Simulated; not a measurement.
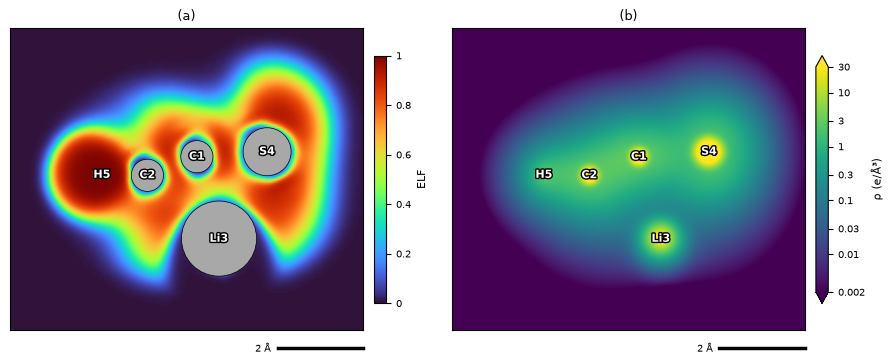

Figure. C₂HLiS. (a) electron localisation function; (b) electron density on the molecular plane. Grey discs cover the atomic cores in the ELF map.

Geometry: r2SCAN-D4/def2-TZVP.

The calculation used an electronic-structure code, isolated molecule in a Gaussian basis; Kohn-Sham density functional theory, functional PBE0.

Input file:

```
crystal:
  periodic: [false, false, false]
  atoms:
    - {symbol: C, position_ang: [-1.764696, -1.606425, -0.918850]}
    - {symbol: C, position_ang: [-0.972072, -2.530874, -0.697329]}
    - {symbol: Li, position_ang: [-1.607224, -2.179349, -2.813966]}
    - {symbol: S, position_ang: [-2.767635, -0.529013, -1.659737]}
    - {symbol: H, position_ang: [-0.342234, -3.190004, -0.144850]}
basis:
  gaussian:
    orbitals: def2-TZVPD
hamiltonian:
  xc: pbe0
output:
  forces: true
  orbitals: {seedname: orbitals}
```

Launched as:

```sh
dft run input.yaml --threads 2 --pin off --max-ram 4350MiB --events-out events.jsonl --progress --plain --runs-dir runs
```

Question: What does the map show?

Answer:
- Atoms in the plane: C, Li, S and H.
- C–C (1.24 Å): the density is about 2.6 e/Å³ at the midpoint; the ELF peaks at about 0.85 between the atoms: a short, multiple covalent bond.
- C–S (1.65 Å): ρ is about 1.5 e/Å³ halfway; the ELF peaks at about 0.90 between the atoms; localised, covalent bonding.
- C–Li (1.99 Å): the density is about 0.34 e/Å³ at the midpoint; the ELF peaks at about 0.65 in the valence shell of C, 0.7 Å from its nucleus, and is about 0.45 at the midpoint.
- Li–S (2.32 Å): ρ at the midpoint is about 0.4 e/Å³; the ELF peaks at about 0.75 in the valence shell of S, 0.9 Å from its nucleus, and falls to about 0.05 next to Li; a largely ionic contact.
- C–H (1.07 Å): ρ is about 2.1 e/Å³ halfway; the ELF climbs to about 1 towards the hydrogen, as it does in any bond to H; a covalent bond by its length.

Time and hardware: the run behind this (5 atoms in its input) took 2.4 s (wall time) on 2 threads of Arm Neoverse V2. The host was shared with other jobs. The program was a development build.
